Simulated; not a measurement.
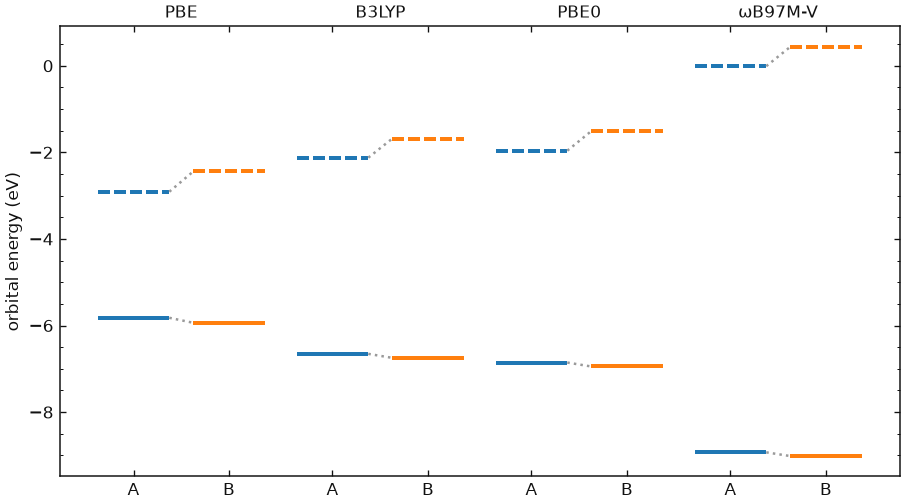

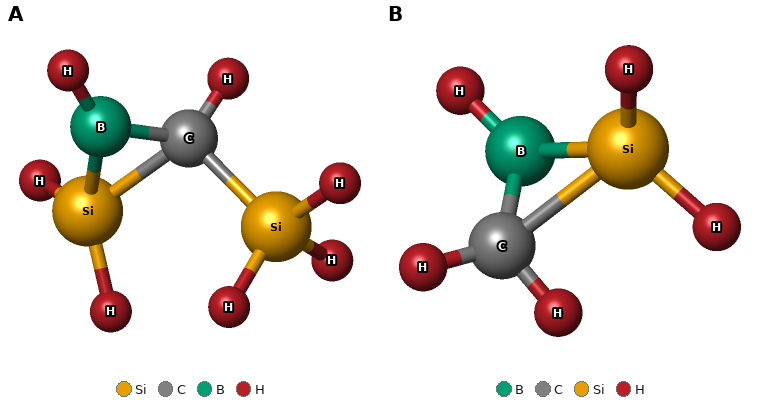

One change: A, CH₇BSi₂ (SMILES [SiH3][C@@H]1B[SiH2]1), becomes B, CH₅BSi (SMILES B1C[SiH2]1). SiH₃ on C is replaced by H. HOMO (solid) and LUMO (dashed) computed in def2-TZVPP at PBE0-D4/def2-TZVP geometries, both minima by their frequencies, gas phase. Empty levels above zero depend strongly on the basis.

What does the change do to HOMO and LUMO?

PBE: the HOMO falls by 0.11 eV, the LUMO rises by 0.47 eV, and the separation goes from 2.91 to 3.49 eV. B3LYP: the HOMO falls by 0.09 eV, the LUMO rises by 0.44 eV, and the separation goes from 4.53 to 5.06 eV. PBE0: the HOMO falls by 0.09 eV, the LUMO rises by 0.45 eV, and the separation goes from 4.89 to 5.43 eV. ωB97M-V: the HOMO falls by 0.09 eV, the LUMO rises by 0.44 eV, and the separation goes from 8.92 to 9.45 eV.

Do the functionals agree on the effect?

They agree on the direction for both levels; the HOMO shift lies between −0.11 and −0.09 eV and the LUMO shift between 0.44 and 0.47 eV, while the separations themselves differ by up to 6.0 eV between functionals.
